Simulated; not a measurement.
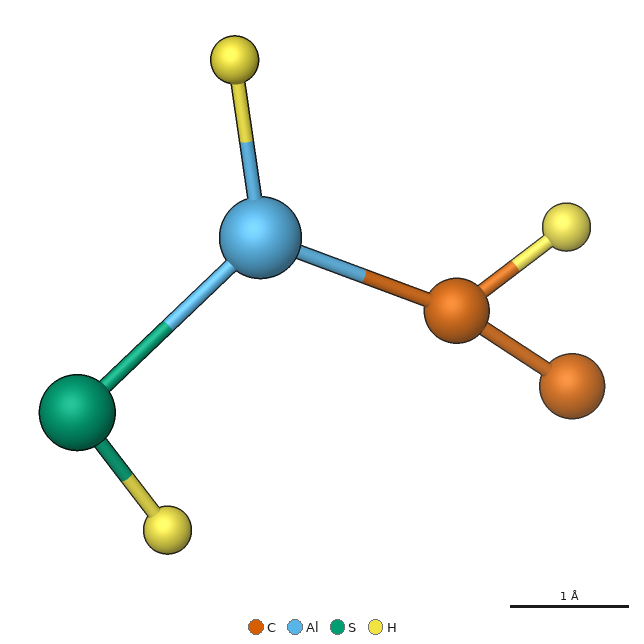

A ball-and-stick model of a molecule.

Question: What is the molecular formula?

Answer: C2H3AlS, 7 atoms: 2 carbon, 3 hydrogen, 1 aluminium and 1 sulfur.

Question: How many bonds of each kind are drawn?

Answer: 1 C–C, 1 C–Al, 1 C–H, 1 Al–S, 1 S–H, 1 Al–H. Sticks follow a distance rule.

More results for the same structure follow; atom numbers are the same in all pictures, views and colours differ. The computed structure is the end point of a PBE0-D4/def2-TZVP optimisation. No frequency run is at hand to confirm it as a minimum.

### Symmetry

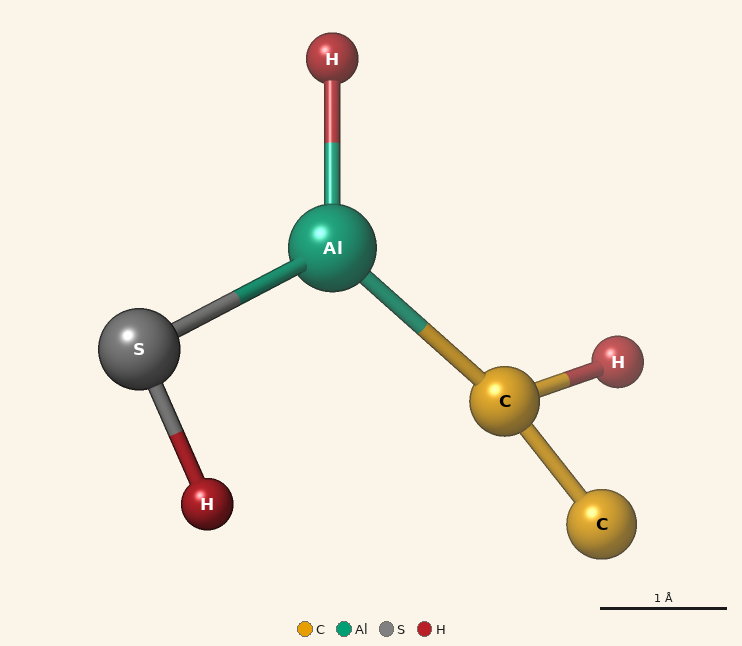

Depth is shown by fading: the farther an atom, the more it takes the colour of the background. No frequency run is at hand to confirm it as a minimum. Masses are those of the most abundant isotopes; constants are for the rigid equilibrium geometry.

Question: Classify the rotor and give the rotational constants (cm⁻¹).

Answer: An asymmetric top (Cs): A = 0.400, B = 0.0736, C = 0.0621 cm⁻¹. Ray's parameter κ is −0.93, close to the prolate limit.

### Charges

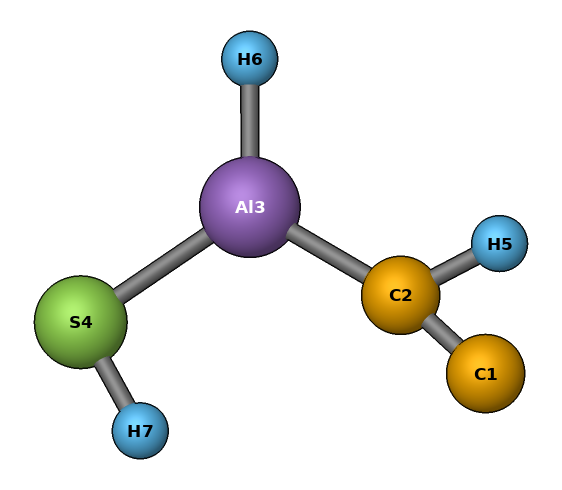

The questions are on Mulliken charges. No frequency run is at hand to confirm it as a minimum. Properties computed with RKS PBE0-D4/def2-TZVP.

Give the Mulliken charges atom by atom.

```csv
atom,value (e)
C1,−0.26
C2,−0.22
Al3,0.47
S4,−0.31
H5,0.21
H6,−0.07
H7,0.19
```

### Electronic properties

No frequency run is at hand to confirm it as a minimum. Method: RKS PBE0-D4/def2-TZVPP.

Predict the main results.

- HOMO energy (Kohn–Sham orbital): −8.19 eV
- LUMO energy (Kohn–Sham orbital): −1.90 eV
- HOMO–LUMO gap: 6.29 eV
- dispersion correction: −12.1 kJ/mol

### Dipole moment

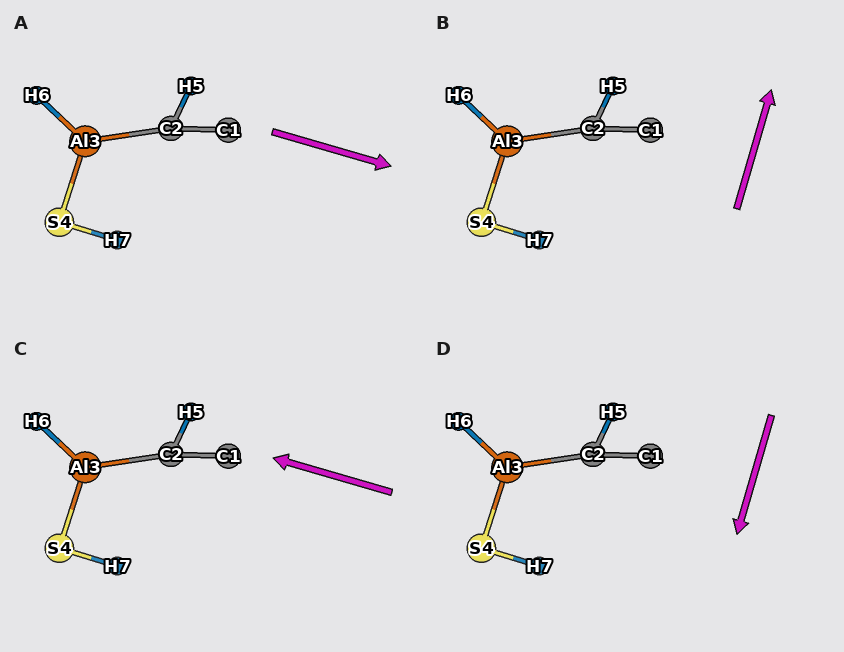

The same molecule four times, each with an arrow. No frequency run is at hand to confirm it as a minimum. Properties computed with RKS PBE0-D4/def2-TZVP.

Question: Which arrow points along the dipole moment, from the negative to the positive end?

Answer: C. The dipole moment is 2.09 D; it points from the side of C1 to the side of H6 (the outermost atoms at the two ends).

Mulliken values depend strongly on the basis set and can even reverse the polarity of a bond.

Wall time of the runs with 7 atoms in the input: PBE0-D4/def2-TZVPP, 2.9 s; PBE0-D4/def2-TZVP, 28 s. They ran on 2 threads of Arm Neoverse V1. Launch command: `dft run in.yaml --threads 2 --pin off --events-out ev --progress --plain --max-ram 4352MiB`. This isn't a like-for-like benchmark. The hosts were shared, so the times are rough. The program was a development build.
